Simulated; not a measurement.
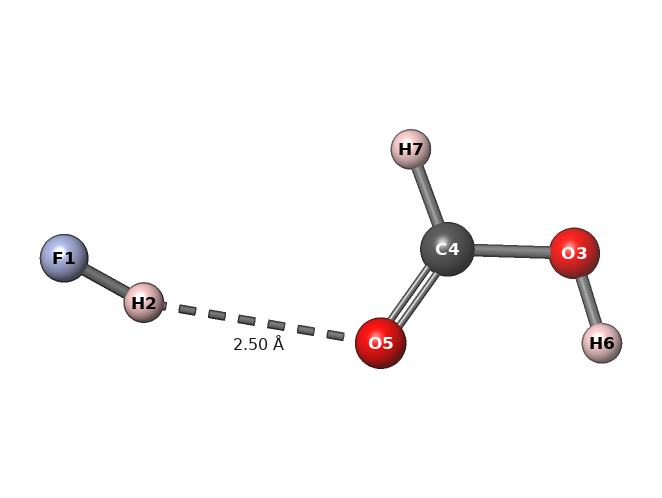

Two molecules or ions; the broken line marks their closest contact (measured against van der Waals radii). Geometry: a pair of rigid molecules at a changed separation. Program: an electronic-structure code.

**Which two species are they?**

HF and CH2O2 (`F.O=CO`).

Give the counterpoise-corrected interaction energy (kcal/mol, monomers kept as in the pair) with RHF-CCSD(T) (frozen core)/def2-TZVPPD; PBE0-D4/def2-TZVPPD; B3LYP-D4/def2-TZVPPD; ωB97M-V/def2-TZVPPD; PBE-D4/def2-TZVPPD.

```tsv
level	interaction energy (kcal/mol)
RHF-CCSD(T) (frozen core)/def2-TZVPPD	−4.6
PBE0-D4/def2-TZVPPD	−4.9
B3LYP-D4/def2-TZVPPD	−4.9
ωB97M-V/def2-TZVPPD	−4.8
PBE-D4/def2-TZVPPD	−4.9
```

Time and hardware: 15 timed runs behind this (inputs of 2 to 7 atoms) took 0.8 to 38 s of wall time each (median 1.5 s), on 4 threads of Intel Xeon Platinum 8488C. The hosts were shared, and the program was a development build.
